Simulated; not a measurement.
## (ZnSe)2(CdS)1 [001] superlattice, started as zinc blende: phonon inputs changed

Wanted: the effect of changed and faulty phonon settings on (ZnSe)2(CdS)1 [001] superlattice, started as zinc blende.

Method: DFT PBEsol, scalar-relativistic, plane waves, PAW.

The structure was built from a prototype and need not be the compound's stable phase.

## Step 1: The starting structure

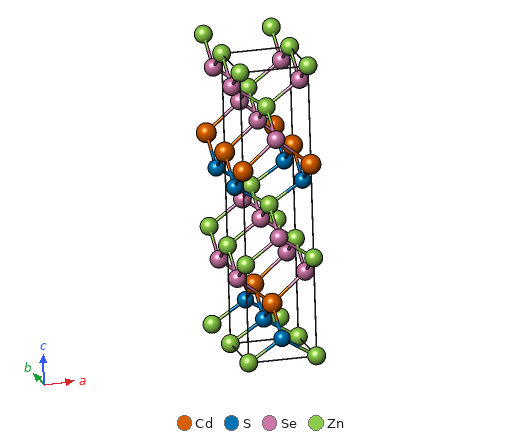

Start, viewed slightly off an axis; cadmium orange, sulfur blue, selenium pink, zinc green. 1×2×1 cells are drawn. This picture shows the conventional cell, with its axes. Some periodic images of atoms are drawn too.

## Step 2: Modes at Γ

The cell comes from relaxations at this level that are not shown. The zone centre is the only wavevector solved here; it holds the modes that light can see, as far as symmetry allows. The response to a homogeneous field gives the Born charges and the dielectric tensor, and its change with displacement the Raman tensors.

input.yaml reads:

```yaml
crystal:
  lattice:
    - [2.8456250168, 2.8456250168, 0.0]
    - [-2.8238364266, 2.8238364266, 0.0]
    - [2.8347307217, 0.0108942951, 8.6043431778]
  atoms:
    - { symbol: Cd, position: [0.6607017833, 0.3392982167, 0.6785964333] }
    - { symbol: S, position: [0.0727715652, 0.4272284348, 0.8544568696] }
    - { symbol: Se, position: [0.4197694625, 0.0802305375, 0.160461075] }
    - { symbol: Se, position: [0.7580928012, 0.7419071988, 0.4838143976] }
    - { symbol: Zn, position: [0.0004638356, -0.0004638356, -0.0009276713] }
    - { symbol: Zn, position: [0.3382005521, 0.6617994479, 0.3235988959] }
kpoints:
  mp_grid: { grid: [8, 8, 8] }
hamiltonian:
  xc: pbesol
scf:
  occupations: { method: fixed }
output:
  eigenvalues: true
phonons:
  method: dfpt
  dielectric: true
  rigid_motions: translations
  raman: true
```

On the command line:

```
$ dft run input.yaml --threads 8 --pin off --max-ram 14336MiB --backend cpu --events-out ev --progress --plain --runs-dir out
```

Numbers of over 12 decimals in the logs are rounded to 6 here.

The log of the run:

```text
Warning: crystal.symmetry: narrowed to the stabiliser of the run's FFT grids — unitary ops 4 → 1. A phonons.method: dfpt run fills in the rows of the dynamical matrix that it does not solve by its symmetry operations, which is exact only for operations that map its FFT grids onto themselves: filled in by any other, the frequencies could depend on the order in which like atoms are typed, or, by more than the grids' own error, on where the crystal sits among the grids' points. Excluded: 3 operations. The run can therefore solve more perturbations, solve them on more k-points, or both, and cost more. [rest of the remark cut]
Engine: dft, x86_64-unknown-linux-gnu
Pseudopotentials: kind: paw
Pseudopotential: Cd, paw, valence charge 20, recommended cutoff 420 eV (normal), Cd.paw
Pseudopotential: S, paw, valence charge 6, recommended cutoff 420 eV (normal), S.paw
Pseudopotential: Se, paw, valence charge 16, recommended cutoff 420 eV (normal), Se.paw
Pseudopotential: Zn, paw, valence charge 12, recommended cutoff 420 eV (normal), Zn.paw
Functional definition: PBEsol
  exchange = pbesol_x
  correlation = pbesol_c
Crystal: 6 atoms, lattice volume = 138.282 Å³
Basis set: ecut = 420 eV, 2729 PW (Γ), exchange–correlation on 54×54×128 points (8 copies of the dense FFT grid, shifted against one another)
Bands: 50, of which v1, the nominal top of the filled ones, is band 41 counted from 1 (40 counted from 0)
Symmetry: 4 space group operations
k-points: 260 of 512 (irreducible under 1 space group operation, time reversal used)
Non-local potential: Cd, projectors of the file, l = 0: 3, l = 1: 2, l = 2: 2, l = 3: 1
Non-local potential: S, projectors of the file, l = 0: 2, l = 1: 2, l = 2: 2
Non-local potential: Se, projectors of the file, l = 0: 2, l = 1: 2, l = 2: 3, l = 3: 1
Non-local potential: Zn, projectors of the file, l = 0: 2, l = 1: 2, l = 2: 3, l = 3: 1
PAW form: soft (Blöchl's): semilocal exchange-correlation on the pseudo side does not see the compensation charge
PAW frozen core: Cd, regenerated for the run's functional, and the local potential with it (the file was generated under x = pbe(κ = 0.804, μ = 0.219515), c = pbe(β = 0.066725))
PAW frozen core: S, regenerated for the run's functional, and the local potential with it (the file was generated under x = pbe(κ = 0.804, μ = 0.219515), c = pbe(β = 0.066725))
PAW frozen core: Se, regenerated for the run's functional, and the local potential with it (the file was generated under x = pbe(κ = 0.804, μ = 0.219515), c = pbe(β = 0.066725))
PAW frozen core: Zn, regenerated for the run's functional, and the local potential with it (the file was generated under x = pbe(κ = 0.804, μ = 0.219515), c = pbe(β = 0.066725))
PAW one-centre angular grid: Cd, 590 points (default); XC on 64 Gauss nodes
PAW one-centre angular grid: S, 110 points (default); XC on 64 Gauss nodes
PAW one-centre angular grid: Se, 590 points (default); XC on 64 Gauss nodes
PAW one-centre angular grid: Zn, 590 points (default); XC on 64 Gauss nodes
Initial density: superposition of atomic densities (neutral atoms: chi_scale 0, normalization atom), corrected by the library's trained network
Initial wavefunctions: pseudopotential atomic-orbital guess
Functional: x = pbesol(κ = 0.804, μ = 0.123457), c = pbesol(β = 0.046)
SCF iter   1: F=—  HF=-26483.142772 eV  |F-HF|=—  |Δ(HF+E_count)|=         —  Δρ=4.48e-3  dr2=3.32e-2  ethr=1.77e-3  ⟨swp⟩=5.0  Hψ=39542  notcnv=0  defer=1757
preconditioner: auto → Resta (q_TF=auto, 2.501 Å⁻¹)  ε∞=5.2  [insulator: Δε(μ)=0.946 eV  Ē_g=11.265 eV  n_scr=42 (ndim 8)  ℏωp=23.2 eV  f_vac=0.117  ε∞_Penn≈5.2]
SCF iter   2: F=—  HF=-26483.134715 eV  |F-HF|=—  |Δ(HF+E_count)|=   8.06e-3  Δρ=1.69e-3  dr2=6.49e-3  ethr=4.05e-5  ⟨swp⟩=2.0  Hψ=20908  notcnv=0  defer=1820
SCF iter   3: F=—  HF=-26483.133596 eV  |F-HF|=—  |Δ(HF+E_count)|=   1.12e-3  Δρ=1.03e-3  dr2=1.27e-3  ethr=7.91e-6  ⟨swp⟩=2.0  Hψ=19276  notcnv=0  defer=1820
SCF iter   4: F=—  HF=-26483.133318 eV  |F-HF|=—  |Δ(HF+E_count)|=   2.78e-4  Δρ=3.77e-4  dr2=2.16e-4  ethr=1.55e-6  ⟨swp⟩=2.0  Hψ=17589  notcnv=0  defer=1820
SCF iter   5: F=—  HF=-26483.133392 eV  |F-HF|=—  |Δ(HF+E_count)|=   7.39e-5  Δρ=1.33e-4  dr2=3.73e-5  ethr=2.64e-7  ⟨swp⟩=2.0  Hψ=18215  notcnv=0  defer=1357
SCF iter   6: F=—  HF=-26483.133422 eV  |F-HF|=—  |Δ(HF+E_count)|=   2.95e-5  Δρ=5.34e-5  dr2=4.09e-6  ethr=4.55e-8  ⟨swp⟩=2.0  Hψ=20452  notcnv=0  defer=870
SCF iter   7: F=—  HF=-26483.133424 eV  |F-HF|=—  |Δ(HF+E_count)|=   2.24e-6  Δρ=1.71e-5  dr2=3.59e-7  ethr=4.98e-9  ⟨swp⟩=2.0  Hψ=21752  notcnv=0  defer=868
SCF iter   8: F=—  HF=-26483.133425 eV  |F-HF|=—  |Δ(HF+E_count)|=   5.75e-7  Δρ=8.43e-6  dr2=6.51e-8  ethr=4.38e-10  ⟨swp⟩=2.0  Hψ=21752  notcnv=0  defer=868
SCF iter   9: F=—  HF=-26483.133425 eV  |F-HF|=—  |Δ(HF+E_count)|=   4.27e-8  Δρ=5.40e-6  dr2=2.51e-8  ethr=7.94e-11  ⟨swp⟩=2.0  Hψ=17946  notcnv=0  defer=868
SCF iter  10: F=—  HF=-26483.133425 eV  |F-HF|=—  |Δ(HF+E_count)|=  6.62e-10  Δρ=1.46e-6  dr2=2.96e-9  ethr=3.07e-11  ⟨swp⟩=2.0  Hψ=17052  notcnv=0  defer=868
SCF iter  11: F=—  HF=-26483.133425 eV  |F-HF|=—  |Δ(HF+E_count)|=   2.99e-9  Δρ=4.29e-7  dr2=4.34e-10  ethr=3.61e-12  ⟨swp⟩=2.0  Hψ=18523  notcnv=0  defer=868
SCF iter  12: F=-26483.133425 eV  HF=-26483.133425 eV  |F-HF|=6.55e-11  |Δ(HF+E_count)|=  4.58e-10  Δρ=1.80e-7  dr2=9.07e-11  ethr=1.00e-12  ⟨swp⟩=12.8  Hψ=86029  notcnv=0
SCF 1 converged in 12 iterations: F = -26483.133425 eV  dr2 = 9.07e-11
  greatest PAW one-centre occupation: 1.000 electrons in one spin orbital (limit 2), on the Cd atom at site 0 (counted from 0), in its partial waves of l = 0
NSCF: frozen V_eff on 4 k-points
DFPT response loops at Γ: preconditioner auto → Resta (q_TF=auto, 2.501 Å⁻¹)  ε∞=7.8 (no band partly filled); β = 1.00, the filter's whole step (`scf.mixing.beta` (0.50) is not read by the response loops at its default; to damp them type it under 1.00, their step now; it binds the ground state too); Broyden in place of MSR1
── the response to a field inside a basis, on 10×10×8 k-points: an SCF that follows is theirs, and a resumed run solves both again ──
Bands: 42, of which v1, the nominal top of the filled ones, is band 41 counted from 1 (40 counted from 0)
k-points: 400
Initial density: handed on by an earlier stage of this run
Initial wavefunctions: pseudopotential atomic-orbital guess (no wavefunctions were taken with the density)
Eigensolver: Dense (400 Hₖ)
SCF iter   1: F=—  HF=-26483.045319 eV  |F-HF|=—  |Δ(HF+E_count)|=         —  Δρ=3.73e-4  dr2=5.89e-5  ethr=1.00e-1
preconditioner: auto → Resta (q_TF=auto, 2.501 Å⁻¹)  ε∞=7.5  [insulator: Δε(μ)=1.027 eV  Ē_g=9.069 eV  n_scr=42 (ndim 8)  ℏωp=23.2 eV  f_vac=0.107  ε∞_Penn≈7.5]
SCF iter   2: F=—  HF=-26483.045345 eV  |F-HF|=—  |Δ(HF+E_count)|=   2.61e-5  Δρ=1.91e-4  dr2=1.61e-5  ethr=7.19e-8
SCF iter   3: F=—  HF=-26483.045358 eV  |F-HF|=—  |Δ(HF+E_count)|=   1.32e-5  Δρ=9.01e-5  dr2=5.35e-6  ethr=1.96e-8
SCF iter   4: F=—  HF=-26483.045358 eV  |F-HF|=—  |Δ(HF+E_count)|=   2.14e-7  Δρ=1.44e-5  dr2=4.38e-7  ethr=6.52e-9
SCF iter   5: F=—  HF=-26483.045358 eV  |F-HF|=—  |Δ(HF+E_count)|=   2.65e-7  Δρ=4.70e-6  dr2=6.08e-8  ethr=5.34e-10
SCF iter   6: F=—  HF=-26483.045358 eV  |F-HF|=—  |Δ(HF+E_count)|=   3.59e-8  Δρ=2.93e-6  dr2=1.16e-8  ethr=7.41e-11
SCF iter   7: F=—  HF=-26483.045358 eV  |F-HF|=—  |Δ(HF+E_count)|=   1.97e-9  Δρ=2.03e-6  dr2=2.96e-9  ethr=1.42e-11
SCF iter   8: F=—  HF=-26483.045358 eV  |F-HF|=—  |Δ(HF+E_count)|=  6.77e-10  Δρ=4.93e-7  dr2=3.46e-10  ethr=3.60e-12
SCF iter   9: F=-26483.045358 eV  HF=-26483.045358 eV  |F-HF|=5.09e-11  |Δ(HF+E_count)|=  4.44e-10  Δρ=1.80e-7  dr2=5.32e-11  ethr=1.00e-12
SCF 1 converged in 9 iterations: F = -26483.045358 eV  dr2 = 5.32e-11
DFPT response loops at Γ: preconditioner auto → Resta (q_TF=auto, 2.501 Å⁻¹)  ε∞=7.6 (no band partly filled); β = 1.00, the filter's whole step (`scf.mixing.beta` (0.50) is not read by the response loops at its default; to damp them type it under 1.00, their step now; it binds the ground state too); Broyden in place of MSR1
DFPT response loops at Γ: mixed as the last ones told, above
WARN: field response: ε∞ stands inside a basis, on 10×10×8 points; the force constants stand on the 8×8×8 k-mesh, whose period is 9.27 times the interband length at k = (0.0000, 0.0000, 0.0000), direct gap 0.979 eV, under 14: take them and everything formed from them as unconverged, and compare with a denser kpoints.mp_grid
SCF converged after 12 iterations
Free energy (F): -26483.133425 eV
Harris-Foulkes:  -26483.133425 eV  (|F-HF|=6.55e-11)
Internal energy: -26483.133425 eV  (E = F + TS)
E sigma→0 (E₀):  -26483.133425 eV
Fermi energy:    7.068353 eV
--- Per-component energies (eV) ---
  E_band       = -1263.506304
  E_kinetic    = 1112.271193
  E_local      = -12956.410207  (includes V_loc(G=0)·N_el)
  E_nonlocal   = 110.715145
  E_hartree    = 5990.590715
  E_xc         = -749.619533
  E_vxc        = -609.700560  (∫ρ·V_xc dr)
  E_paw        = -11915.865904  (= ΣΔE_a)
  E_vpaw       = -901.561399  (= ΣTr[D̂ρ^β])
  E_aug_tail   = -0.001852  (compensation charges beyond the density's cutoff)
  E_ewald      = -8078.828500
  E_core_change = 4.015520  (= ΣΔE_core)
  E_smearing   = -0.000000  (= −TS)
  E_closure    = 0.000000  (closes the sum)
  Σ components = -26483.133425   (vs F -26483.133425, Δ=0.00e0)
--- Band table (eV; the first three rows and the last of 260) ---
  k-point 0: bands = [... 37 lower, 5.5316, 6.8442, 6.9534, 7.0684, 8.0474, 10.3340, 10.5409, 10.6879, ... 5 higher]
  k-point 1: bands = [... 37 lower, 5.6047, 6.6032, 6.9044, 7.0264, 8.3014, 10.2407, 10.5803, 10.7395, ... 5 higher]
  k-point 2: bands = [... 37 lower, 5.7722, 6.1364, 6.7677, 6.9132, 8.8000, 10.1192, 10.5339, 10.8052, ... 5 higher]
  k-point 259: bands = [... 37 lower, 4.4732, 4.4882, 4.8028, 4.8468, 9.9042, 10.5603, 11.2680, 11.4226, ... 5 higher]
--- Phonons (Γ-DFPT): 18 representative perturbations + reference, on 260 of 512 k-points (Σ response iterations 68) ---
  ASR residual: 1.112e-4 → 0.000e0 eV/Å²; symmetrization residual: 2.201e-5 eV/Å²
  The last average, over the group as it would stand without the narrowing to the FFT grids, took up to 5.053e-5 eV/Å² of the zone centre's force constants
  ASR residual per site (eV/Å²): 8.45e-5 1.11e-4 1.08e-4 9.11e-5 6.10e-5 8.77e-5
  Γ frequencies (cm⁻¹): 0.00 0.00 0.00 51.98 52.70 66.95 69.56 130.78 154.57 177.73 206.77 209.70 209.82 211.02 216.70 259.60 270.59 283.17
  ε∞ (high-frequency dielectric tensor):
        7.184858    -0.012058    -0.000000
       -0.012058     7.184858     0.000000
       -0.000000     0.000000     7.171335
  ε⁰ (static dielectric tensor: ions relaxed, cell fixed):
       10.455736    -0.080956    -0.000000
       -0.080956    10.455736     0.000000
       -0.000000     0.000000    10.198211
  ε⁰ − ε∞ (ionic part):
        3.270879    -0.068898     0.000000
       -0.068898     3.270879     0.000000
        0.000000     0.000000     3.026876
  softest optical mode at Γ: 51.98 cm⁻¹; the repairs (sum rule, projections) moved no ω² at Γ by more than (3.53 cm⁻¹)²
  Born effective charges Z* (e; rows j = field, columns β = displacement):
    site 0:
         2.06582   -0.02082   -0.00000
        -0.02082    2.06582    0.00000
        -0.00000    0.00000    2.38443
    site 1:
        -2.25080    0.09534    0.00000
         0.09534   -2.25080   -0.00000
         0.00000   -0.00000   -2.24303
    site 2:
        -2.01575   -0.01169    0.00000
        -0.01169   -2.01575   -0.00000
         0.00000   -0.00000   -1.91248
    site 3:
        -1.97069   -0.12018    0.00000
        -0.12018   -1.97069   -0.00000
         0.00000   -0.00000   -2.06016
    site 4:
         2.11966    0.01193   -0.00000
         0.01193    2.11966    0.00000
        -0.00000    0.00000    1.94977
    site 5:
         2.05175    0.04542   -0.00000
         0.04542    2.05175    0.00000
        -0.00000    0.00000    1.88147
  Z* charge neutrality: 1.087e-2 e pre-enforcement
  solved inside a basis spanned on kpoints, on 10×10×8 k-points transformed towards the longest dipole: ε∞ is read to err by 3.1e-2, Z* by 2.4e-2 e (field_mesh: kpoints solves on kpoints); Z* is corrected for what the basis lacks
  Raman tensors (in the event stream and the table raman_tensors.tsv): an entry may err by 4.0e-1 Å², one of the second-order susceptibility by 2.6e0 pm/V (basis, points and sum rule); their sum over the sites missed zero by 5.606e-3 Å² ahead of its enforcement
  optical modes at Γ without the LO–TO term, one row a degenerate level:
      ω (cm⁻¹)  modes    IR ((D/Å)²/amu)  static Raman (Å⁴/amu)  depolarisation
         51.98      1             0.0183                 5.2517           0.750
         52.70      1             0.0139                 5.2304           0.750
         66.95      1             0.0001                 0.0062           0.750
         69.56      1             0.0020                 1.9080           0.750
        130.78      1             0.1255                 7.3261           0.017
        154.57      1             0.2532                 3.4395           0.141
        177.73      1             2.4660                 0.7722           0.750
        206.77      1             6.3480                 0.2014           0.750
        209.70      1             3.1307                 0.3605           0.750
        209.82      1             5.2110                15.9168           0.022
        211.02      1             0.3369                 3.7834           0.750
        216.70      1             1.0032                35.5887           0.000
        259.60      1             3.1361                 0.5162           0.750
        270.59      1             4.3994                20.4265           0.750
        283.17      1             3.0935                72.7076           0.037
  optical modes at Γ + LO–TO along q̂ = [1.0000, 0.0000, 0.0000]:
      ω (cm⁻¹)  modes    IR ((D/Å)²/amu)  static Raman (Å⁴/amu)  depolarisation
         52.09      1             0.0145                 5.0436           0.750
         52.82      1             0.0090                 4.6767           0.750
         66.95      1             0.0001                 0.0073           0.750
         69.57      1             0.0015                 1.8568           0.750
        130.78      1             0.1255                 7.3261           0.017
        154.57      1             0.2532                 3.4395           0.141
        181.04      1             1.8544                 2.7784           0.750
        208.62      1             4.0842                 0.1433           0.750
        209.82      1             5.2110                15.9168           0.022
        210.93      1             0.2680                 3.4942           0.750
        216.70      1             1.0032                35.5887           0.000
        226.72      1             2.6258                16.7192           0.750
        263.31      1             3.8418                11.7226           0.750
        283.17      1             3.0935                72.7076           0.037
        288.48      1             7.1521                25.2553           0.750
  optical modes at Γ + LO–TO along q̂ = [0.0000, 1.0000, 0.0000]:
      ω (cm⁻¹)  modes    IR ((D/Å)²/amu)  static Raman (Å⁴/amu)  depolarisation
         52.09      1             0.0145                 5.0436           0.750
         52.82      1             0.0090                 4.6767           0.750
         66.95      1             0.0001                 0.0073           0.750
         69.57      1             0.0015                 1.8568           0.750
        130.78      1             0.1255                 7.3261           0.017
        154.57      1             0.2532                 3.4395           0.141
        181.04      1             1.8544                 2.7784           0.750
        208.62      1             4.0842                 0.1433           0.750
        209.82      1             5.2110                15.9168           0.022
        210.93      1             0.2680                 3.4942           0.750
        216.70      1             1.0032                35.5887           0.000
        226.72      1             2.6258                16.7192           0.750
        263.31      1             3.8418                11.7226           0.750
        283.17      1             3.0935                72.7076           0.037
        288.48      1             7.1521                25.2553           0.750
  optical modes at Γ + LO–TO along q̂ = [0.0000, 0.0000, 1.0000]:
      ω (cm⁻¹)  modes    IR ((D/Å)²/amu)  static Raman (Å⁴/amu)  depolarisation
         51.98      1             0.0183                 5.2517           0.750
         52.70      1             0.0139                 5.2304           0.750
         66.95      1             0.0001                 0.0062           0.750
         69.56      1             0.0020                 1.9080           0.750
        131.39      1             0.0444                 6.9683           0.054
        155.58      1             0.0829                 4.5877           0.295
        177.73      1             2.4660                 0.7722           0.750
        206.77      1             6.3480                 0.2014           0.750
        209.70      1             3.1307                 0.3605           0.750
        211.02      1             0.3369                 3.7834           0.750
        215.32      1             0.0569                52.4758           0.008
        235.32      1             3.6042                29.6607           0.666
        259.60      1             3.1361                 0.5162           0.750
        270.59      1             4.3994                20.4265           0.750
        299.65      1             5.8979                93.0715           0.036
```

Elapsed: 19 min, on 8 threads of AMD EPYC 9R45, shared host; peak memory 8.4 GiB.

Reading the cycles: dr2 is the Hartree energy of the density residual (eV), the measure of convergence; HF is the Harris–Foulkes estimate of the energy, which meets the free energy F at convergence.

Numbers from this step:

- gap on the k-mesh: 0.9790 eV
- volume per atom: 23.05 Å³
- sum-rule residual before enforcement: 1.11e-4 eV/Å²
- miss of the charge sum rule: 0.01087 e
- estimated error of the dielectric tensor: 0.03134
- estimated error of the Born charges: 0.02436 e
- point group: mm2
- highest optical mode at the zone centre (no LO-TO term): 283.2 cm⁻¹
- lowest optical zone-centre mode: 51.98 cm⁻¹
- mean high-frequency dielectric constant: 7.180
- largest Born charge (third of the trace): -2.248 e
- mean static dielectric constant: 10.37
- top of the zone-centre spectrum with the field: 299.6 cm⁻¹

[end of part 1 of 2]

[Logs are printed without paths, hosts, clocks, repeated set-up lines and the standing remarks that a program may print on its own settings, such as how far it seeks lower states.]

[Hosts, paths, dates, database ids (printed as entryN), source tags and the programs' standing remarks are cut or masked in the printed files.]
